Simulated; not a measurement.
**LiBe2: one candidate of a structure search**

Aim: relax a trial structure of LiBe2 and see where it ends.

Method: DFT PBE, scalar-relativistic, plane waves, PAW.

### 1 The structure to begin with

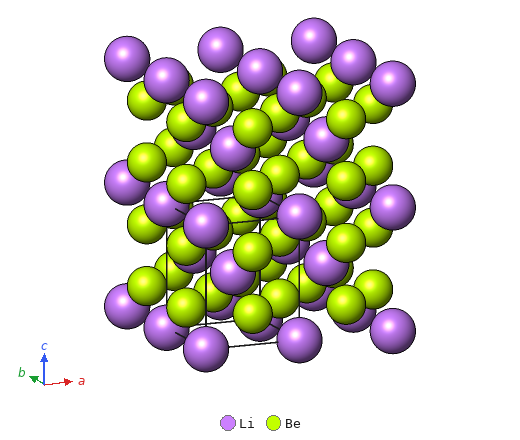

Start, viewed slightly off an axis; lithium purple, beryllium green. 2×2×2 cells are drawn. Atoms on the faces are drawn again on the opposite ones. The cell drawn here is the conventional one.

Structure file:

```
CELL_PARAMETERS angstrom
-1.60750 1.60750 2.01562
1.60750 -1.60750 2.01562
1.60750 1.60750 -2.01562
ATOMIC_POSITIONS crystal
Li 0.00000 0.00000 0.00000
Be 0.75000 0.25000 0.50000
Be 0.25000 0.75000 0.50000
```

Recipe of the guess: species swapped into a database cell of HfH2 (I4/mmm, No. 139), with Li on the Hf sites and Be on the H sites. The dimensions are guesses.

### 2 A first look at the guess

Contents of input.yaml:

```yaml
crystal:
  lattice:
    - [-1.60750354, 1.60750354, 2.01561909]
    - [1.60750354, -1.60750354, 2.01561909]
    - [1.60750354, 1.60750354, -2.01561909]
  atoms:
    - { symbol: Li, position: [0.0, 0.0, 0.0] }
    - { symbol: Be, position: [0.75, 0.25, 0.5] }
    - { symbol: Be, position: [0.25, 0.75, 0.5] }
basis:
  ecutwfc: 420
kpoints:
  mp_grid: { grid: [8, 8, 8] }
hamiltonian:
  xc: pbe
scf:
  occupations: { method: gaussian, width: 0.1 }
  lower_state_search: "off"
output:
  forces: true
  stress: true
  eigenvalues: true
```

Launch:

```console
$ dft run input.yaml --threads 1 --pin off --max-ram 2048MiB --backend cpu --events-out ev --progress --plain --runs-dir out
```

Standard output, shortened:

```text
[...]
SCF converged after 6 iterations
Free energy (F): -384.970618 eV
[...]
E sigma→0 (E₀):  -384.968632 eV
Entropy (-TS):   -0.003972 eV (-1.324 meV/atom)
Fermi energy:    7.564862 eV
[...]
--- Forces (eV/Å), atoms counted from 1 ---
  atom   1  Li    -0.00000000     0.00000000     0.00000000
  atom   2  Be     0.00000000    -0.00000000     0.00000000
  atom   3  Be     0.00000000    -0.00000000     0.00000000
[...]
--- Stress (GPa, compression-positive) ---
       80.973964       0.000000       0.000000
        0.000000      80.973964       0.000000
        0.000000       0.000000      61.186052
  P = ⅓ Tr σ = 74.3780 GPa (743.780 kbar)
--- Band table (eV; the first three rows and the last of 59) ---
  k-point 0: bands = ["-37.5735", "-0.9482", "11.2611", "12.9475", "12.9475", "15.6052", "15.6052", "17.0739"]
[...]
```

Wall time 2 s (1 thread of Arm Neoverse N1, shared host); peak memory 0.26 GiB.

Read-out: pressure 74.4 GPa, largest force 0.00 eV/Å, gap on this mesh none (metal). A guess like this is first relaxed loosely on the coarse mesh.

### 3 Coarse relaxation

Changes to input.yaml since step 2:

```diff
@@ -22 +22,6 @@
   eigenvalues: true
+relax:
+  adjacent_minimum: "off"
+  f_tol: 0.04
+  max_steps: 70
+  cell: { stress_tol: 0.4 }
```

Launch:

```console
$ dft run input.yaml --threads 1 --pin off --max-ram 2048MiB --backend cpu --events-out ev --progress --plain --runs-dir out
```

Standard output:

```text
Warning: RAYON_NUM_THREADS=1 ignored (pool sized by the plan → 1); use --threads N
Engine: dft, aarch64-unknown-linux-gnu
Pseudopotentials: kind: paw
Pseudopotential: Li, paw, valence charge 3, recommended cutoff 420 eV (normal), Li.paw
Pseudopotential: Be, paw, valence charge 2, recommended cutoff 420 eV (normal), Be.paw
Functional definition: PBE
  parameter kappa = 0.804
  parameter beta = 0.06672455060314922
  exchange = pbe_x(kappa = kappa, mu = beta*pi^2/3)
  correlation = pbe_c(beta = beta)
Crystal: 3 atoms, lattice volume = 20.834 Å³
Basis set: ecut = 420 eV, 395 PW (Γ), exchange–correlation on 48×48×48 points (8 copies of the dense FFT grid, shifted against one another)
Bands: 8, of which v1, the nominal top of the filled ones, is band 4 counted from 1 (3 counted from 0)
Symmetry: 16 space group operations
Space group: I4/mmm (ITA 139), of the structure as read, at distance tolerance 2.8e-5 Å
k-points: 59 of 512
Non-local potential: Li, projectors of the file, l = 0: 3, l = 1: 2, l = 2: 1
Non-local potential: Be, projectors of the file, l = 0: 2, l = 1: 2, l = 2: 1
PAW form: soft (Blöchl's): semilocal exchange-correlation on the pseudo side does not see the compensation charge
PAW one-centre angular grid: Li, 110 points (default); XC on 64 Gauss nodes
PAW one-centre angular grid: Be, 110 points (default); XC on 64 Gauss nodes
Initial density: superposition of atomic densities (neutral atoms: chi_scale 0, normalization atom), corrected by the library's trained network
Initial wavefunctions: pseudopotential atomic-orbital guess
Functional: x = pbe(κ = 0.804, μ = 0.2195149727645171), c = pbe(β = 0.06672455060314922)
SCF iter   1: F=—  HF=-384.971119 eV  |F-HF|=—  |Δ(HF+E_count)|=         —  Δρ=4.66e-3  dr2=4.89e-3  ethr=1.77e-3  ⟨swp⟩=5.0  Hψ=3649  notcnv=0
preconditioner: auto → none  [metal: Δε(μ)=0.012 eV  Ē_g=10.600 eV  σ=0.100 eV  W_gap=0.07  n_scr=0 (ndim 8)  ℏωp=18.2 eV  f_vac=0.000  D(μ)=0.79/eV (n_scr^D=8)]
SCF iter   2: F=—  HF=-384.970628 eV  |F-HF|=—  |Δ(HF+E_count)|=   4.91e-4  Δρ=1.95e-3  dr2=7.89e-4  ethr=6.99e-5  ⟨swp⟩=1.0  Hψ=944  notcnv=0
SCF iter   3: F=—  HF=-384.970628 eV  |F-HF|=—  |Δ(HF+E_count)|=   1.74e-8  Δρ=1.42e-4  dr2=1.89e-6  ethr=1.13e-5  ⟨swp⟩=2.1  Hψ=593  notcnv=0
SCF iter   4: F=—  HF=-384.970618 eV  |F-HF|=—  |Δ(HF+E_count)|=   1.05e-5  Δρ=1.91e-5  dr2=3.65e-8  ethr=2.71e-8  ⟨swp⟩=2.5  Hψ=649  notcnv=0
iter 5 did not close the SCF: its close was put off for the readings that it lacked (scf_convergence_deferred on its scf_iter line)
SCF iter   5: F=-384.970618 eV  HF=-384.970618 eV  |F-HF|=2.31e-10  |Δ(HF+E_count)|=   6.94e-8  Δρ=1.43e-6  dr2=1.71e-10  ethr=5.22e-10  ⟨swp⟩=2.2  Hψ=619  notcnv=0
SCF iter   6: F=-384.970618 eV  HF=-384.970618 eV  |F-HF|=1.31e-12  |Δ(HF+E_count)|=  2.81e-10  Δρ=1.67e-7  dr2=2.40e-12  ethr=2.44e-12  ⟨swp⟩=2.4  Hψ=1641  notcnv=0
SCF 1 converged in 6 iterations: F = -384.970618 eV  dr2 = 2.40e-12
relax step   1: F+E_penalty+E_count = -384.97061805 eV  Δ(F+E_penalty+E_count) = +0.000e0 eV  max|allowed force component| = 4.626e-18 eV/Å  Δτ_max = 0.0000 Å  P = +74.378 GPa  Ω = 20.834 Å³  (6 SCF iters, dr2 threshold 1.00e-7 eV, accepted)
Crystal: 3 atoms, lattice volume = 23.576 Å³
Basis set: ecut = 420 eV, 467 PW (Γ), exchange–correlation on 48×48×48 points (8 copies of the dense FFT grid, shifted against one another)
Initial density: handed on by an earlier stage of this run
Initial wavefunctions: those handed on with the density
iter 1 solved again at ethr=1.13e-4 eV; its pass at ethr=3.10e-3 eV (dr2=7.90e-3 eV) is discarded
SCF iter   1: F=—  HF=-386.029331 eV  |F-HF|=—  |Δ(HF+E_count)|=         —  Δρ=5.85e-3  dr2=7.92e-3  ethr=1.13e-4  ⟨swp⟩=1.0  Hψ=4157  notcnv=0
preconditioner: auto → none  [insulator: Δε(μ)=0.146 eV  Ē_g=9.846 eV  σ=0.100 eV  W_gap=0.64  n_scr=0 (ndim 8)  ℏωp=17.1 eV  f_vac=0.000  D(μ)=0.63/eV (n_scr^D=0)  ε∞_Penn≈4.0]
SCF iter   2: F=—  HF=-386.027371 eV  |F-HF|=—  |Δ(HF+E_count)|=   1.96e-3  Δρ=2.75e-3  dr2=1.57e-3  ethr=1.13e-4  ⟨swp⟩=1.0  Hψ=472  notcnv=0
SCF iter   3: F=—  HF=-386.026980 eV  |F-HF|=—  |Δ(HF+E_count)|=   3.91e-4  Δρ=1.91e-4  dr2=4.80e-6  ethr=2.25e-5  ⟨swp⟩=2.0  Hψ=679  notcnv=0
SCF iter   4: F=—  HF=-386.026968 eV  |F-HF|=—  |Δ(HF+E_count)|=   1.17e-5  Δρ=1.52e-5  dr2=2.82e-8  ethr=4.29e-9  ⟨swp⟩=6.0  Hψ=2577  notcnv=0
SCF iter   5: F=-386.026968 eV  HF=-386.026968 eV  |F-HF|=2.35e-11  |Δ(HF+E_count)|=   2.31e-8  Δρ=1.11e-6  dr2=1.40e-10  ethr=4.02e-10  ⟨swp⟩=2.0  Hψ=1388  notcnv=0
SCF 2 converged in 5 iterations: F = -386.026968 eV  dr2 = 1.40e-10
relax step   2: F+E_penalty+E_count = -386.02696811 eV  Δ(F+E_penalty+E_count) = -1.056e0 eV  max|allowed force component| = 9.252e-18 eV/Å  Δτ_max = 0.0000 Å  P = +47.310 GPa  Ω = 23.576 Å³  energy of the carried Pulay correction = -5.939e-4 eV  (5 SCF iters, dr2 threshold 3.00e-7 eV, accepted)
Crystal: 3 atoms, lattice volume = 26.571 Å³
Basis set: ecut = 420 eV, 535 PW (Γ), exchange–correlation on 48×48×48 points (8 copies of the dense FFT grid, shifted against one another)
iter 1 solved again at ethr=1.04e-4 eV; its pass at ethr=3.10e-3 eV (dr2=7.27e-3 eV) is discarded
SCF iter   1: F=—  HF=-386.749345 eV  |F-HF|=—  |Δ(HF+E_count)|=         —  Δρ=4.92e-3  dr2=7.31e-3  ethr=1.04e-4  ⟨swp⟩=1.0  Hψ=4195  notcnv=0
preconditioner: auto → none  [metal: Δε(μ)=0.060 eV  Ē_g=9.156 eV  σ=0.100 eV  W_gap=0.32  n_scr=0 (ndim 8)  ℏωp=16.1 eV  f_vac=0.000  D(μ)=0.98/eV (n_scr^D=12)]
SCF iter   2: F=—  HF=-386.747294 eV  |F-HF|=—  |Δ(HF+E_count)|=   2.05e-3  Δρ=2.26e-3  dr2=1.35e-3  ethr=1.04e-4  ⟨swp⟩=1.0  Hψ=472  notcnv=0
SCF iter   3: F=—  HF=-386.746880 eV  |F-HF|=—  |Δ(HF+E_count)|=   4.14e-4  Δρ=2.04e-4  dr2=7.47e-6  ethr=1.93e-5  ⟨swp⟩=2.0  Hψ=678  notcnv=0
SCF iter   4: F=—  HF=-386.746885 eV  |F-HF|=—  |Δ(HF+E_count)|=   4.59e-6  Δρ=3.19e-5  dr2=1.50e-7  ethr=4.29e-9  ⟨swp⟩=6.6  Hψ=2656  notcnv=0
SCF iter   5: F=-386.746885 eV  HF=-386.746885 eV  |F-HF|=8.46e-10  |Δ(HF+E_count)|=   1.26e-7  Δρ=3.37e-6  dr2=1.36e-9  ethr=2.14e-9  ⟨swp⟩=2.0  Hψ=1580  notcnv=0
SCF 3 converged in 5 iterations: F = -386.746885 eV  dr2 = 1.36e-9
relax step   3: F+E_penalty+E_count = -386.74688508 eV  Δ(F+E_penalty+E_count) = -7.199e-1 eV  max|allowed force component| = 1.850e-17 eV/Å  Δτ_max = 0.0000 Å  P = +28.316 GPa  Ω = 26.571 Å³  energy of the carried Pulay correction = -1.166e-3 eV  (5 SCF iters, dr2 threshold 3.00e-7 eV, accepted)
[... from here on, the SCF cycles and remarks between the steps are left out ...]
relax step   4: F+E_penalty+E_count = -387.18985068 eV  Δ(F+E_penalty+E_count) = -4.430e-1 eV  max|allowed force component| = 6.939e-18 eV/Å  Δτ_max = 0.0000 Å  P = +15.824 GPa  Ω = 29.581 Å³  energy of the carried Pulay correction = -1.684e-3 eV  (5 SCF iters, dr2 threshold 3.00e-7 eV, accepted)
relax step   5: F+E_penalty+E_count = -387.44866303 eV  Δ(F+E_penalty+E_count) = -2.588e-1 eV  max|allowed force component| = 3.469e-18 eV/Å  Δτ_max = 0.0000 Å  P = +8.253 GPa  Ω = 32.311 Å³  energy of the carried Pulay correction = -2.127e-3 eV  (5 SCF iters, dr2 threshold 3.00e-7 eV, accepted)
relax step   6: F+E_penalty+E_count = -387.62642937 eV  Δ(F+E_penalty+E_count) = -1.778e-1 eV  max|allowed force component| = 3.469e-18 eV/Å  Δτ_max = 0.0000 Å  P = +6.775 GPa  Ω = 33.345 Å³  energy of the carried Pulay correction = -2.365e-3 eV  (5 SCF iters, dr2 threshold 3.00e-7 eV, accepted)
relax step   7: F+E_penalty+E_count = -387.71716214 eV  Δ(F+E_penalty+E_count) = -9.073e-2 eV  max|allowed force component| = 4.626e-18 eV/Å  Δτ_max = 0.0000 Å  P = +4.315 GPa  Ω = 35.410 Å³  energy of the carried Pulay correction = -2.704e-3 eV  (5 SCF iters, dr2 threshold 3.00e-7 eV, accepted)
relax step   8: F+E_penalty+E_count = -387.75302512 eV  Δ(F+E_penalty+E_count) = -3.586e-2 eV  max|allowed force component| = 9.252e-18 eV/Å  Δτ_max = 0.0000 Å  P = +0.537 GPa  Ω = 38.071 Å³  energy of the carried Pulay correction = -3.046e-3 eV  (5 SCF iters, dr2 threshold 3.00e-7 eV, accepted)
relax step   9: F+E_penalty+E_count = -387.75371838 eV  Δ(F+E_penalty+E_count) = -6.933e-4 eV  max|allowed force component| = 1.966e-17 eV/Å  Δτ_max = 0.0000 Å  P = -0.067 GPa  Ω = 38.503 Å³  energy of the carried Pulay correction = -3.094e-3 eV  (3 SCF iters, dr2 threshold 3.00e-7 eV, accepted)
relax step  10: F+E_penalty+E_count = -387.80810885 eV  Δ(F+E_penalty+E_count) = -5.439e-2 eV  max|allowed force component| = 1.041e-17 eV/Å  Δτ_max = 0.0000 Å  P = +1.019 GPa  Ω = 38.503 Å³  stress off target by 1.46e0 GPa  SCF on the basis re-selected at this cell (its energy is not comparable with the rows above)  (5 SCF iters)
relax step  11: F+E_penalty+E_count = -387.81552144 eV  Δ(F+E_penalty+E_count) = -7.413e-3 eV  max|allowed force component| = 1.041e-17 eV/Å  Δτ_max = 0.0000 Å  P = +0.319 GPa  Ω = 39.685 Å³  energy of the carried Pulay correction = -1.290e-4 eV  (3 SCF iters, dr2 threshold 3.00e-7 eV, accepted)
relax step  12: F+E_penalty+E_count = -387.81671490 eV  Δ(F+E_penalty+E_count) = -1.193e-3 eV  max|allowed force component| = 1.966e-17 eV/Å  Δτ_max = 0.0000 Å  P = -0.081 GPa  Ω = 40.503 Å³  energy of the carried Pulay correction = -2.355e-4 eV  (4 SCF iters, dr2 threshold 3.00e-7 eV, accepted)
Basis set: ecut = 420 eV, 791 PW (Γ), exchange–correlation on 54×54×54 points (8 copies of the dense FFT grid, shifted against one another)
iter 1 solved again at ethr=1.17e-8 eV; its pass at ethr=3.10e-3 eV (dr2=8.16e-7 eV) is discarded
SCF iter   1: F=—  HF=-387.816889 eV  |F-HF|=—  |Δ(HF+E_count)|=         —  Δρ=1.08e-4  dr2=1.17e-7  ethr=1.17e-8  ⟨swp⟩=2.9  Hψ=4931  notcnv=0
preconditioner: auto → none  [insulator: Δε(μ)=0.166 eV  Ē_g=7.209 eV  σ=0.100 eV  W_gap=0.53  n_scr=4 (ndim 8)  ℏωp=13.0 eV  f_vac=0.000  D(μ)=0.77/eV (n_scr^D=0)  ε∞_Penn≈4.3]
SCF iter   2: F=—  HF=-387.816932 eV  |F-HF|=—  |Δ(HF+E_count)|=   4.27e-5  Δρ=5.38e-5  dr2=2.83e-8  ethr=1.67e-9  ⟨swp⟩=2.1  Hψ=622  notcnv=0
SCF iter   3: F=-387.816942 eV  HF=-387.816942 eV  |F-HF|=2.59e-9  |Δ(HF+E_count)|=   9.69e-6  Δρ=1.02e-6  dr2=1.12e-10  ethr=2.74e-11  ⟨swp⟩=2.9  Hψ=1723  notcnv=0
SCF 13 converged in 3 iterations: F = -387.816942 eV  dr2 = 1.12e-10
relax step  13: F+E_penalty+E_count = -387.81694151 eV  Δ(F+E_penalty+E_count) = -2.266e-4 eV  max|allowed force component| = 1.041e-17 eV/Å  Δτ_max = 0.0000 Å  P = -0.083 GPa  Ω = 40.503 Å³  stress off target by 1.96e-1 GPa  SCF on the basis re-selected at this cell (its energy is not comparable with the rows above)  (3 SCF iters)
basis re-selected at this cell: Δ(F+E_penalty+E_count) = -2.266e-4 eV, ΔP = -0.002 GPa vs the last step (what re-selecting the basis moved, of the pressure what is left beyond the Pulay correction that the steps carried, after the strain that the cell walked since its last selection, with what the two solves' SCF thresholds leave and, on support functions, any second-order correction that the steps lacked; it is no measure of the basis error at this ecutwfc). The dense FFT grid was sized anew with the basis: this SCF ran on 27×27×27 points, the steps before it on 25×25×25, so part of this shift can come from that change (see relax.cell in the input reference). This SCF's stress stands 1.96e-1 GPa from its target on what of the cell is left free (relax.cell.stress_tol is 4.00e-1 GPa) and its largest allowed force component is 1.04e-17 eV/Å (relax.f_tol is 4.00e-2 eV/Å): within both
SCF converged after 3 iterations
Free energy (F): -387.816942 eV
Harris-Foulkes:  -387.816942 eV  (|F-HF|=2.59e-9)
Internal energy: -387.813107 eV  (E = F + TS)
E sigma→0 (E₀):  -387.815024 eV
Entropy (-TS):   -0.003834 eV (-1.278 meV/atom)
Fermi energy:    2.806357 eV
--- Per-component energies (eV) ---
  E_band       = -85.053298
  E_kinetic    = 56.353845
  E_local      = -136.430104  (includes V_loc(G=0)·N_el)
  E_nonlocal   = -22.575190
  E_hartree    = 41.923964
  E_xc         = -46.603686
  E_vxc        = -50.625737  (∫ρ·V_xc dr)
  E_paw        = -140.256519  (= ΣΔE_a)
  E_vpaw       = -15.624088  (= ΣTr[D̂ρ^β])
  E_aug_tail   = 0.000007  (compensation charges beyond the density's cutoff)
  E_ewald      = -140.225423
  E_smearing   = -0.003834  (= −TS)
  E_closure    = 0.000000  (closes the sum)
  Σ components = -387.816942   (vs F -387.816942, Δ=0.00e0)
--- Forces (eV/Å), atoms counted from 1 ---
  atom   1  Li     0.00000000     0.00000000     0.00000000
  atom   2  Be    -0.00000000     0.00000000     0.00000000
  atom   3  Be     0.00000000     0.00000000    -0.00000000
  max |Σ_I F_I| component: 2.08e-17 eV/Å
--- Stress (GPa, compression-positive) ---
       -0.195814      -0.000000      -0.000000
       -0.000000      -0.195814       0.000000
       -0.000000       0.000000       0.142530
  P = ⅓ Tr σ = -0.0830 GPa (-0.830 kbar)
--- Band table (eV; the first three rows and the last of 59) ---
  k-point 0: bands = ["-42.7441", "-3.8474", "3.8470", "6.3238", "6.3238", "8.2248", "8.2248", "10.9453"]
  k-point 1: bands = ["-42.7439", "-3.6710", "3.5605", "5.0990", "6.5726", "7.5094", "8.1726", "10.8678"]
  k-point 2: bands = ["-42.7435", "-3.1459", "3.0012", "3.0132", "6.5362", "7.1793", "8.0592", "10.5675"]
  k-point 58: bands = ["-42.7416", "1.0705", "1.0705", "1.4537", "1.7970", "3.7871", "7.2718", "12.7663"]
--- Relaxed structure (11 steps of the walk, 11 accepted, 2 SCFs on fresh bases) ---
  F+E_penalty+E_count = -387.81694151 eV   max|allowed force component| = 1.041e-17 eV/Å   (the final SCF, on the basis selected at the relaxed cell)
  cell:  # Å, volume = 40.5029 Å³
    - [-2.2011435939916955, 2.2011435939916955, 2.0899191069806338]
    - [2.2011435939916955, -2.2011435939916955, 2.0899191069806338]
    - [2.2011435939916955, 2.2011435939916955, -2.0899191069806338]
  atoms:
    - { symbol: Li, position: [-2.124761586823186e-34, -5.422622311676339e-34, -6.158918704692642e-34] }
    - { symbol: Be, position: [0.75, 0.25, 0.49999999999999994] }
    - { symbol: Be, position: [0.25, 0.75, 0.49999999999999994] }
```

It took 23 s on 1 thread of Arm Neoverse N1, shared host; peak memory 0.31 GiB.

The steps of the relaxation:

| step | energy from step 1 (eV/cell) | largest force component (eV/Å) | pressure (GPa) | volume (Å³) |
| --- | --- | --- | --- | --- |
| 1 | 0.0000 | 0.0000 | 74.38 | 20.83 |
| 2 | -1.0564 | 0.0000 | 47.31 | 23.58 |
| 3 | -1.7763 | 0.0000 | 28.32 | 26.57 |
| 4 | -2.2192 | 0.0000 | 15.82 | 29.58 |
| 5 | -2.4780 | 0.0000 | 8.25 | 32.31 |
| 6 | -2.6558 | 0.0000 | 6.77 | 33.34 |
| 7 | -2.7465 | 0.0000 | 4.32 | 35.41 |
| 8 | -2.7824 | 0.0000 | 0.54 | 38.07 |
| 9 | -2.7831 | 0.0000 | -0.07 | 38.50 |
| 10 | -2.8375 | 0.0000 | 1.02 | 38.50 |
| 11 | -2.8449 | 0.0000 | 0.32 | 39.69 |
| 12 | -2.8461 | 0.0000 | -0.08 | 40.50 |
| 13 | -2.8463 | 0.0000 | -0.08 | 40.50 |

Step 1 is the start. Steps 10, 13 each repeat the geometry before them on a plane-wave basis chosen anew, so the energy can jump there without any move.

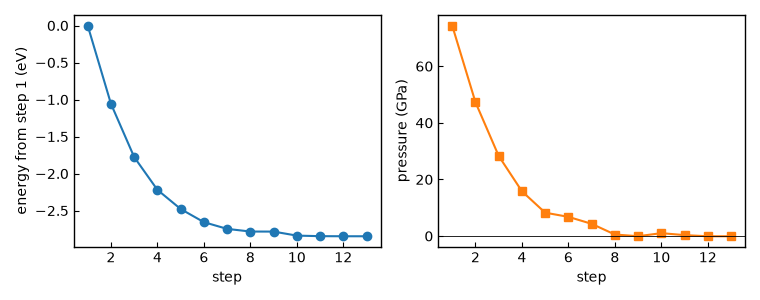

Energy and pressure along the relaxation.

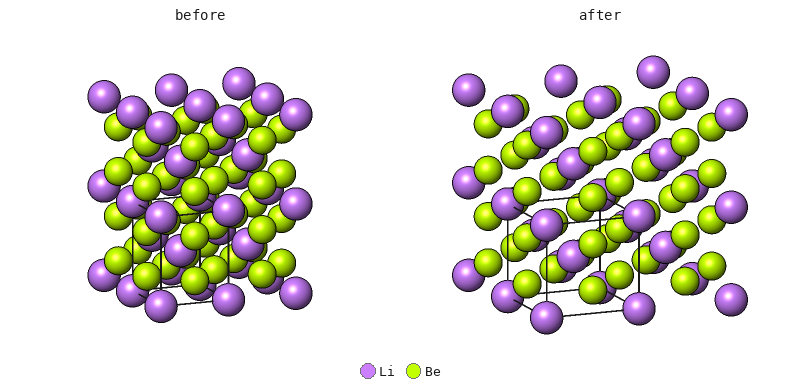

Before and after, at one scale.

Lengths and angles in the start's conventional setting:

|  | before | after | change |
| --- | --- | --- | --- |
| a (Å) | 3.215 | 4.402 | +36.9 % |
| b (Å) | 3.215 | 4.402 | +36.9 % |
| c (Å) | 4.031 | 4.180 | +3.7 % |
| volume (Å³/atom) | 6.94 | 13.50 | +94.4 % |
| shortest distance (Å) | 1.897 | 2.090 | +10.2 % |
| space group (0.01 Å) | I4/mmm | I4/mmm | same |

The run keeps the 16 symmetry operations of the start, so it could not have lowered the symmetry.

### 4 Final relaxation

The end of the coarse run is made exact in the group found at a tolerance of 0.06 Å and reduced to its primitive cell.

Contents of input.yaml:

```yaml
crystal:
  lattice:
    - [-2.201143594, 2.201143594, 2.089919107]
    - [2.201143594, -2.201143594, 2.089919107]
    - [2.201143594, 2.201143594, -2.089919107]
  atoms:
    - { symbol: Li, position: [0.0, 0.0, 0.0] }
    - { symbol: Be, position: [0.75, 0.25, 0.5] }
    - { symbol: Be, position: [0.25, 0.75, 0.5] }
basis:
  ecutwfc: 420
kpoints:
  mp_grid: { grid: [16, 16, 16] }
hamiltonian:
  xc: pbe
scf:
  occupations: { method: gaussian, width: 0.1 }
output:
  forces: true
  stress: true
  eigenvalues: true
relax:
  adjacent_minimum: "off"
  f_tol: 0.01
  max_steps: 80
  cell: { stress_tol: 0.05 }
```

Launch:

```console
$ dft run input.yaml --threads 1 --pin off --max-ram 2048MiB --backend cpu --events-out ev --progress --plain --runs-dir out
```

Standard output, shortened:

```text
Warning: RAYON_NUM_THREADS=1 ignored (pool sized by the plan → 1); use --threads N
[...]
[... 4 set-up lines as earlier in the session ...]
[...]
Crystal: 3 atoms, lattice volume = 40.503 Å³
Basis set: ecut = 420 eV, 791 PW (Γ), exchange–correlation on 54×54×54 points (8 copies of the dense FFT grid, shifted against one another)
Bands: 8, of which v1, the nominal top of the filled ones, is band 4 counted from 1 (3 counted from 0)
[... 1 set-up line as earlier in the session ...]
Space group: I4/mmm (ITA 139), of the structure as read, at distance tolerance 3.4e-5 Å
k-points: 349 of 4096
[...]
SCF iter   1: F=—  HF=-387.807416 eV  |F-HF|=—  |Δ(HF+E_count)|=         —  Δρ=2.84e-3  dr2=4.84e-3  ethr=1.77e-3  ⟨swp⟩=5.0  Hψ=21656  notcnv=0
[...]
        0.004156      -0.000000      -0.000000
       -0.000000       0.004156       0.000000
       -0.000000       0.000000      -0.007553
  P = ⅓ Tr σ = 0.0003 GPa (0.003 kbar)
--- Band table (eV; the first three rows and the last of 349) ---
  k-point 0: bands = ["-42.6070", "-3.8197", "3.9461", "6.4971", "6.4971", "8.2458", "8.2458", "11.0308"]
[...]
--- Relaxed structure (3 steps of the walk, 3 accepted, 1 SCFs on fresh bases) ---
  F+E_penalty+E_count = -387.80733360 eV   max|allowed force component| = 6.939e-18 eV/Å   (the final SCF, on the basis selected at the relaxed cell)
  cell:  # Å, volume = 39.9351 Å³
    - [-2.1833769519136608, 2.1833769519136608, 2.0942901434753076]
    - [2.1833769519136608, -2.1833769519136608, 2.0942901434753076]
    - [2.1833769519136608, 2.1833769519136608, -2.0942901434753076]
  atoms:
    - { symbol: Li, position: [7.063542782605087e-36, 8.476251339126105e-35, 9.182605617386614e-35] }
    - { symbol: Be, position: [0.7500000000000001, 0.24999999999999994, 0.5000000000000001] }
    - { symbol: Be, position: [0.24999999999999994, 0.7500000000000001, 0.5000000000000001] }
```

Run time: 46 s. Hardware: 1 thread of Arm Neoverse N1, shared host; peak memory 0.42 GiB.

Relaxation path:

```
step  energy from step 1 (eV/cell)  largest force component (eV/Å)  pressure (GPa)  volume (Å³)
   1                        0.0000                          0.0000           -0.24        40.50
   2                       -0.0010                          0.0000           -0.15        40.21
   3                       -0.0012                          0.0000            0.00        39.94
   4                       -0.0012                          0.0000            0.00        39.94
```

Step 1 is the start. Step 4 repeats the geometry before it on a plane-wave basis chosen anew for that cell, so its energy need not be comparable with the rows above.

Lengths and angles in the start's conventional setting:

|  | before | after | change |
| --- | --- | --- | --- |
| a (Å) | 4.402 | 4.367 | -0.8 % |
| b (Å) | 4.402 | 4.367 | -0.8 % |
| c (Å) | 4.180 | 4.189 | +0.2 % |
| volume (Å³/atom) | 13.50 | 13.31 | -1.4 % |
| shortest distance (Å) | 2.090 | 2.094 | +0.2 % |
| space group (0.01 Å) | I4/mmm | I4/mmm | same |

The run keeps the 16 symmetry operations of the start, so it could not have lowered the symmetry.

### 5 Results

| quantity | value |
| --- | --- |
| symmetry at the end (tolerance 0.05 Å) | space group I4/mmm (No. 139) |
| conventional cell | a = 4.367 Å, b = 4.367 Å, c = 4.189 Å, α = 90.00°, β = 90.00°, γ = 90.00° |
| volume | 13.31 Å³/atom |
| energy over the elements | +0.80 eV/atom |
| gap on the mesh | none (metal) |

In words: The space group I4/mmm (No. 139) is kept, and the volume per atom grows by 91.7 % from the first guess. With a positive formation energy it can't be a ground state. No finished test with a distortion of lower symmetry is shown, so the end may be a saddle point.
